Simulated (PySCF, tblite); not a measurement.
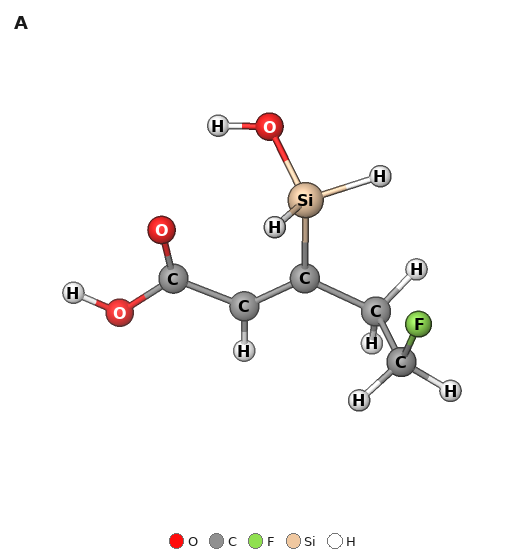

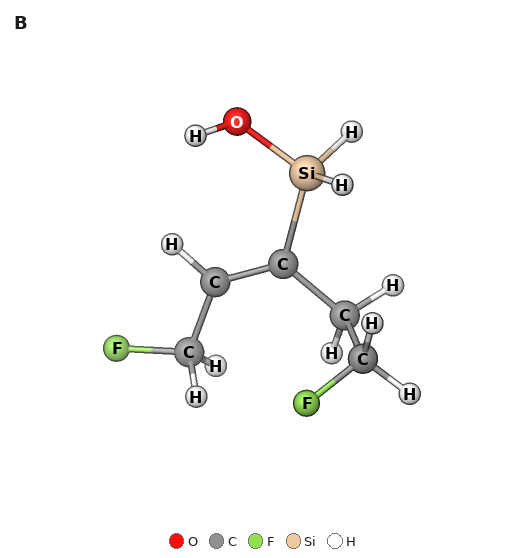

Two related species, optimised with GFN2-xTB; properties computed with PySCF 2.14.0. Both: charge 0, singlet.

**What are A and B?**

A is C5H9FO3Si (O=C(O)/C=C(/CCF)[SiH2]O), B is C5H10F2OSi (O[SiH2]/C(=C/CF)CCF).

Compare them. With PBE0/pcSseg-1: dipole moment (D), HOMO–LUMO gap (eV), HOMO energy (Kohn–Sham orbital) (eV), shielding of Si (ppm), Hirshfeld charge of Si (e), IAO charge of Si (e). With GFN2-xTB: mean Si–C length (Å), mean Si–H length (Å), mean Si–O length (Å).

```csv
quantity,A,B
dipole moment (D),3.99,2.35
HOMO–LUMO gap (eV),6.25,7.17
HOMO energy (Kohn–Sham orbital) (eV),−8.19,−7.56
shielding of Si (ppm),380.0,384.0
Hirshfeld charge of Si (e),0.36,0.39
IAO charge of Si (e),1.00,1.01
mean Si–C length (Å),1.915,1.892
mean Si–H length (Å),1.457,1.463
mean Si–O length (Å),1.620,1.621
```

Each is one conformer, and GFN2-xTB frequency runs at these geometries show minima.

The geometry is semi-empirical. Around Si such bond lengths and angles can be off by a tenth of an ångström or more and by several degrees, and values that hang on the shape move with them.

Wall time of the runs with 19 atoms in the input: PBE0/pcSseg-1 NMR shielding in PySCF (2 runs), 37 to 44 s each. They ran on one thread of Arm Neoverse V1. The hosts were shared, so the times are rough.
